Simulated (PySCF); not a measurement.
# C₅H₉Cl₃Si₂: what the fields show

The calculation's input:

```
{"job": {"kind": "nmr", "xc": "PBE0", "basis": "pcSseg-1"}, "charge": 0, "multiplicity": 1}
Cl    -4.529961    -0.990193    -1.041070
C     -3.124634    -0.671178     0.000956
Cl    -2.417160    -2.214988     0.527349
Si    -1.787645     0.368495    -0.946675
Cl    -2.660209     2.168953    -1.197521
Si     0.116252     0.449709     0.385723
C      1.511236     1.515993    -0.379652
C      2.652260     0.558005    -0.554541
C      2.488599    -0.706332    -0.210237
C      1.167970    -1.148152     0.344882
H     -3.511089    -0.191249     0.899930
H     -1.742605    -0.269274    -2.264523
H     -0.151254     0.871173     1.777234
H      1.821020     2.345690     0.256655
H      1.246533     1.957133    -1.342920
H      3.580259     0.935595    -0.958234
H      3.273617    -1.441351    -0.310908
H      1.310740    -1.591204     1.330837
H      0.746267    -1.937575    -0.279257
```

Launched as:

```sh
OMP_NUM_THREADS=1 python probes_run.py task.json out
```

Geometry: GFN2-xTB.

Method: PBE0/pcSseg-1, SCF density, gas phase, non-relativistic in PySCF.

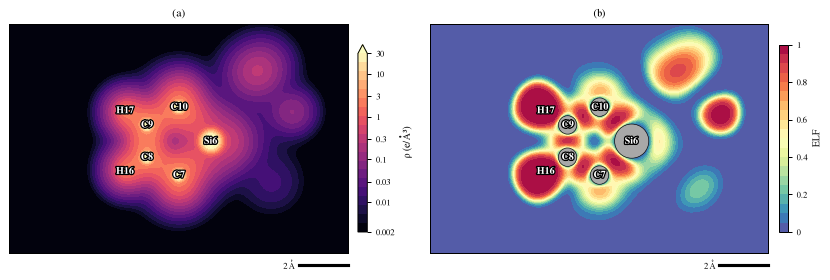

Figure 1. (a) total electron density; (b) electron localisation function on the plane of atoms C9, C8 and H16. Grey discs cover the atomic cores in the ELF map.

What do the fields say about this system?

Answer. The section cuts through Si, C and H sites. C–C (1.32 Å): ρ is about 2.4 e/Å³ halfway; the ELF peaks at about 0.95 between the atoms; a short, multiple covalent bond. C–Si (1.91 Å): ρ is about 0.89 e/Å³ halfway; the ELF peaks at about 0.95 between the atoms (a shared electron pair). C–H (1.08 Å): ρ at the midpoint is about 2 e/Å³; the ELF climbs to about 1 towards the hydrogen, as it does in any bond to H (a covalent bond by its length). C–C (1.50 Å): the density is about 1.7 e/Å³ at the midpoint; the ELF peaks at about 0.95 between the atoms (a shared electron pair). The ELF also peaks beside Cl3, away from the bonds: lone-pair regions.

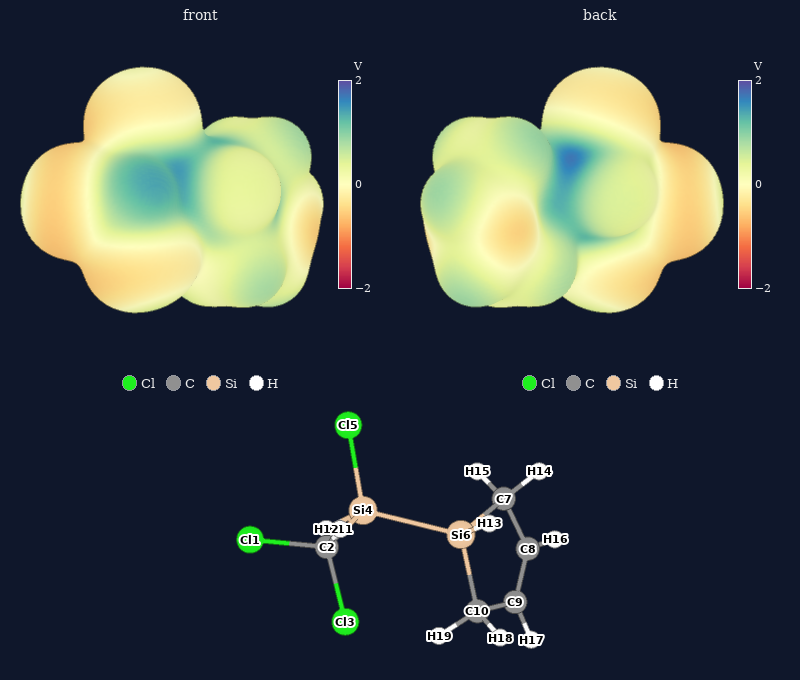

Figure 2. The electrostatic potential painted on the density surface at 0.002 e/bohr³, seen from the front and from behind; red is negative and blue positive. The bare structure is drawn below in the same view.

Describe the electrostatic potential map.

Answer. The most negative region (about −0.6 V, or −14 kcal/mol for a unit charge) lies over Cl1, the most positive (about +1.5 V, or +35 kcal/mol for a unit charge) over Si4. Cl1 shows a σ-hole: about +0.4 V, or +9 kcal/mol for a unit charge at the tip opposite its bond, against about −0.5 V, or −12 kcal/mol for a unit charge on its flanks. Cl3 shows a σ-hole: about +0.6 V, or +14 kcal/mol for a unit charge at the tip opposite its bond, against about −0.2 V on its flanks.

Timing: the PBE0/pcSseg-1 NMR shielding run behind this (19 atoms in its input) took 2.5 min (wall time) on one thread of Arm Neoverse N1, with a peak memory of 1.1 GiB. The host was shared with other jobs, which can slow a run.
